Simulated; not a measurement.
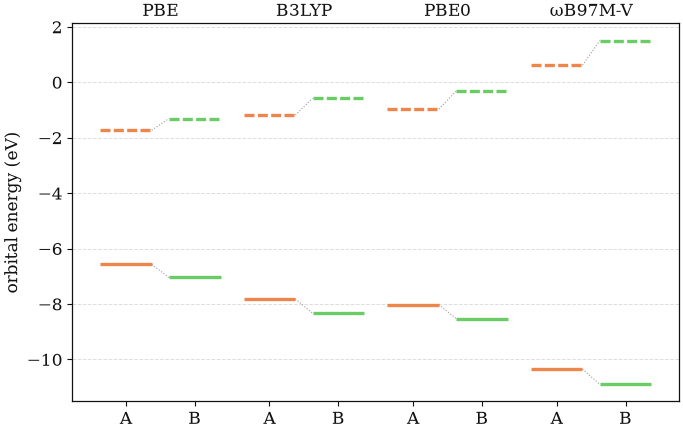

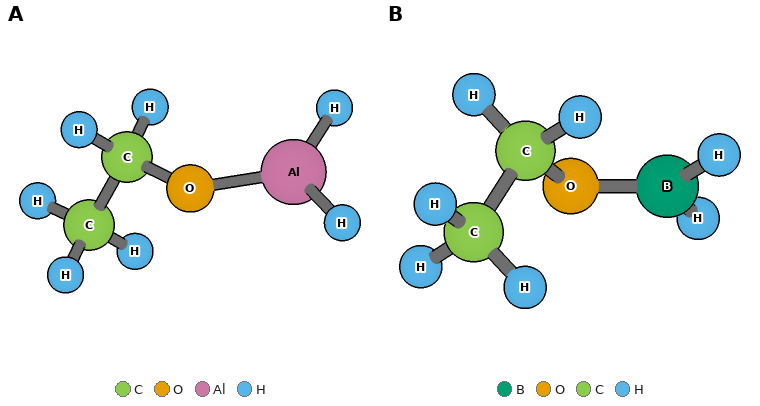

One change: A, C₂H₇AlO (SMILES CC[O][AlH2]), becomes B, C₂H₇BO (SMILES BOCC). AlH₂ on O is replaced by BH₂. HOMO (solid) and LUMO (dashed) computed in def2-TZVPP at PBE0-D4/def2-TZVP geometries, both minima by their frequencies, gas phase. Empty levels above zero depend strongly on the basis.

What does the change do to HOMO and LUMO?

Answer. PBE: the HOMO falls by 0.47 eV, the LUMO rises by 0.42 eV, and the separation goes from 4.85 to 5.73 eV. B3LYP: the HOMO falls by 0.51 eV, the LUMO rises by 0.61 eV, and the separation goes from 6.64 to 7.75 eV. PBE0: the HOMO falls by 0.51 eV, the LUMO rises by 0.65 eV, and the separation goes from 7.06 to 8.21 eV. ωB97M-V: the HOMO falls by 0.55 eV, the LUMO rises by 0.89 eV, and the separation goes from 10.96 to 12.40 eV.

Do the functionals agree on the effect?

Answer. They agree on the direction for both levels; the HOMO shift lies between −0.55 and −0.47 eV and the LUMO shift between 0.42 and 0.89 eV, while the separations themselves differ by up to 6.7 eV between functionals.

Caveats: one conformer of each flexible molecule.
